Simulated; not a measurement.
# BH4NSSe: vertical energies of changing the electron count from a Python script

What does it cost to change the electron count of BH4NSSe? The task is vertical energies of changing the electron count, for BH4NSSe.

Computed with an electronic-structure code through its Python package. Level of theory: r2SCAN+D3(BJ)/def2-SVPD.

## Step 1: The system

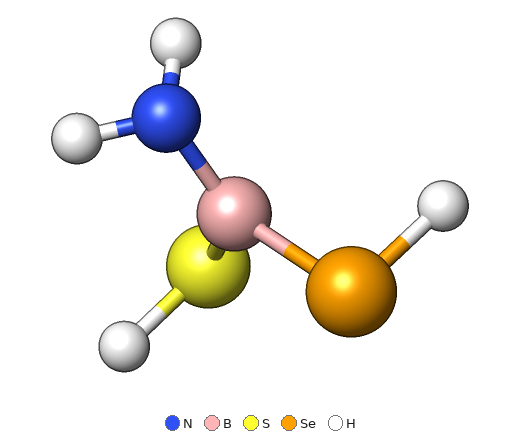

The structure that the script starts from, seen from a chosen angle (nitrogen blue, boron pink, sulfur yellow, selenium orange, hydrogen white).

No structure file is read: the coordinates are typed or built in the script.

## Step 2: The code

Contents of ip_bh4nsse.py:

```python
import dft as az

BASIS = "def2-SVPD"
XC = "r2scan"
VDW = "d3bj"


def total_energy(molecule, charge=0, unpaired=0):
    calc = molecule.calculation().basis(gaussian=BASIS).functional(XC, dispersion=VDW)
    if charge:
        calc = calc.charge(charge)
    if unpaired:
        calc = calc.spin("collinear", total=unpaired)
    report = calc.run(threads=1).report
    if report["published_state_doubts"]:
        print("  doubts:", report["published_state_doubts"])
    return report["free_energy_ev"]

geometry_ang = [
    ("N", [-0.7033, 1.082, -0.1886]),
    ("B", [-0.0282, -0.1984, -0.0179]),
    ("S", [1.7922, -0.2189, 0.3226]),
    ("Se", [-0.9672, -1.9145, -0.1553]),
    ("H", [-0.2766, 1.6239, -1.001]),
    ("H", [-0.594, 1.7025, 0.6659]),
    ("H", [2.1629, -0.2656, -1.0311]),
    ("H", [-1.2937, -1.8681, 1.3495]),
]
molecule = az.Crystal.molecule()
for symbol, xyz in geometry_ang:
    molecule = molecule.atom(symbol, xyz)

parent = total_energy(molecule, 0, 0)
cation = total_energy(molecule, 1, 1)
print(f"E(N)   = {parent:.5f} eV")
print(f"E(N-1) = {cation:.5f} eV  (1 unpaired)")
print(f"vertical ionisation energy {cation - parent:.3f} eV")
anion = total_energy(molecule, -1, 1)
print(f"E(N+1) = {anion:.5f} eV  (1 unpaired)")
print(f"vertical electron affinity {parent - anion:.3f} eV" + ("" if anion < parent else " (unbound in this basis)"))
print(f"fundamental gap IP - EA = {cation + anion - 2 * parent:.3f} eV")
```

## Step 3: What the engine is handed

The package turns the script's settings into the engine's input (first run):

```yaml
crystal:
  periodic: [false, false, false]
  atoms:
    - { symbol: "N", position_ang: [-0.7033, 1.082, -0.1886] }
    - { symbol: B, position_ang: [-0.0282, -0.1984, -0.0179] }
    - { symbol: S, position_ang: [1.7922, -0.2189, 0.3226] }
    - { symbol: Se, position_ang: [-0.9672, -1.9145, -0.1553] }
    - { symbol: H, position_ang: [-0.2766, 1.6239, -1.001] }
    - { symbol: H, position_ang: [-0.594, 1.7025, 0.6659] }
    - { symbol: H, position_ang: [2.1629, -0.2656, -1.0311] }
    - { symbol: H, position_ang: [-1.2937, -1.8681, 1.3495] }
basis:
  gaussian:
    orbitals: def2-SVPD
hamiltonian:
  xc: r2scan
  dispersion: d3bj
```

## Step 4: The run

Run with:

```bash
python ip_bh4nsse.py
```

Log:

```text
DeckWarning: the engine holds no damping parameters fitted to this dispersion correction and functional, so the run takes those fitted to r2scan beside the three-body term, which d3bj leaves out (hamiltonian.dispersion, under Limitations)
E(N)   = -78402.36209 eV
E(N-1) = -78394.22406 eV  (1 unpaired)
vertical ionisation energy 8.138 eV
E(N+1) = -78403.23383 eV  (1 unpaired)
vertical electron affinity 0.872 eV
fundamental gap IP - EA = 7.266 eV
```

(Warnings from the package without file and line.)

It took 52 s on 1 thread of Arm Neoverse V2, shared host; peak memory 0.36 GiB.

## Step 5: What changed from run to run

The engine's inputs for the other runs:

Run 2, against run 1:

```diff
@@ -17,0 +18,4 @@
+magnetization:
+  spin_polarized: true
+  initial_magnetization: 1.0
+total_charge: 1.0
```

Run 3, against run 1:

```diff
@@ -17,0 +18,4 @@
+magnetization:
+  spin_polarized: true
+  initial_magnetization: 1.0
+total_charge: -1.0
```

## Step 6: What each run gave

The 3 runs, in the order started:

| run | system | unpaired or total moment | energy (eV) | <S²> | SCF cycles | CPU time (s) |
| --- | --- | --- | --- | --- | --- | --- |
| 1 | BH4NSSe | not set | -78402.3621 | 0.00 | 18 | 7.8 |
| 2 | BH4NSSe, charge +1 | 1 | -78394.2241 | 0.75 | 32 | 24 |
| 3 | BH4NSSe, charge -1 | 1 | -78403.2338 | 0.76 | 23 | 20 |

Totals carry meaning only in balanced differences at one level of theory.

## Step 7: Summary of results

| quantity | value |
| --- | --- |
| vertical ionisation energy | 8.138 eV |
| vertical electron affinity | 0.872 eV |
| runs compared | 3 |

The ionisation energy is a difference of two total energies at the neutral geometry. The anion lies below the neutral molecule at this geometry. At this unrelaxed geometry removing an electron costs 8.14 eV and adding one releases 0.87 eV. What to keep in mind:
- The geometry is a force-field or estimated start, not a minimum of this method, and the basis set is short of its limit. All parts are taken at fixed geometry, without zero-point energy. At an unrelaxed start these energies can be a whole eV from those at the minimum, and a small affinity can change sign.
- A dispersion term here runs with damping parameters fitted for another variant or functional.
